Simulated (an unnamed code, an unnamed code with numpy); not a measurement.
## KLiF2 (invented, alpha-NaFeO2 type): pressure against V/V0, fitted and tested on a withheld row

System: KLiF2 (invented, alpha-NaFeO2 type), 1 Li, 1 K and 2 F in the cell, space group R-3m. Cell as run: a = 5.792, b = 5.792, c = 5.792 Å, angles 31.7, 31.7, 31.7°, 4 atoms. From the study “KLiF2 (invented, alpha-NaFeO2 type): band edges against volume”.

Method: DFT LDA, scalar-relativistic, plane waves, PAW (unnamed code). Settings shared by all rows: cutoff 420 eV, 9×9×9 k-mesh. A parabola through the 4 points from -2.7 to 1.7 GPa with the conduction minimum at Γ gives a gap of 6.79 eV and a slope of 82 meV/GPa at zero pressure. Semilocal functionals usually give gaps that are too small, and light masses that are too light along with them. The structure was built on a prototype and is not known to exist; its stability against other structures was not tested.

Results; the value marked ? is withheld:

```csv
V/V0,pressure (GPa)
0.85,12.30
0.9,7.03
0.94,3.76
0.97,1.72
1,0.00
1.03,?
1.06,-2.72
```

Fit the rows given and predict the pressure at V/V0 = 1.03.

**Law.** The bulk modulus is B = −dP/d ln V, and it changes with volume, so the pressure is fitted as a parabola in u = ln(V/0.97). In symbols, P = c0 + c1 u + c2 u², with pressure in GPa.

**Fit.** Least squares on 6 rows gives c0 = 1.6967, c1 = -61.7303 and c2 = 138.622.

```csv
V/V0,u,computed,fit,computed − fit
0.85,-0.13206,12.30,12.266,0.034
0.9,-0.074901,7.03,7.098,-0.068
0.94,-0.031416,3.76,3.773,-0.013
0.97,0,1.72,1.697,0.023
1,0.030459,0.00,-0.055,0.055
1.06,0.088728,-2.72,-2.689,-0.031
```

At V = 0.97, where u = 0, the slope gives B = −dP/d ln V = 61.7 GPa. The fit crosses zero pressure at u = 0.0294, V = 0.999.

**Prediction.** At V/V0 = 1.03, u = 0.060018, so the law predicts -1.509 GPa. The computed value is -1.47 GPa, 0.039 above the prediction. The row lies between fitted rows, so this is an interpolation. The miss is about equal to the rms residual of the fit, 0.042.

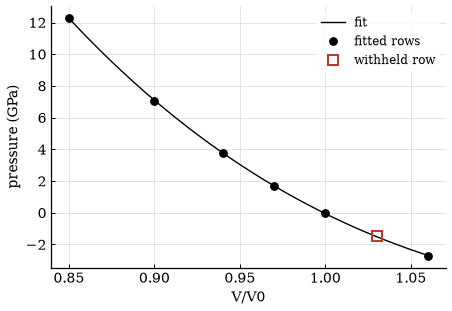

The rows, the fitted law and the withheld row.

Wall times in the study that this comes from, which may hold more runs than are used here (unnamed code, LDA, KLiF2, 4 atoms, cutoff 420 eV), all on 4 threads of Intel Xeon Platinum 8488C (Sapphire Rapids), shared host:

| run | k-mesh | dense mesh | runs | wall time |
| --- | --- | --- | --- | --- |
| SCF | 6×6×6 | – | 1 | 0.44 s |
| cell relaxation | 9×9×9 | – | 9 | 2.1 to 6.7 s each |
| SCF, dense-mesh levels and bands, from a saved state | 9×9×9 | 18×18×18 | 7 | 3.3 to 3.9 s each |
| SCF and states at listed k-points, from a saved state | 9×9×9 | – | 21 | 0.89 to 1.9 s each |

[Launcher and loader lines and one remark on files are left out of these logs.]

[Logs are printed without paths, hosts, clocks, repeated set-up lines and the standing remarks that a program may print on its own settings, such as how far it seeks lower states.]

[Hosts, paths, dates, database ids (printed as entryN), source tags and the programs' standing remarks are cut or masked in the printed files.]
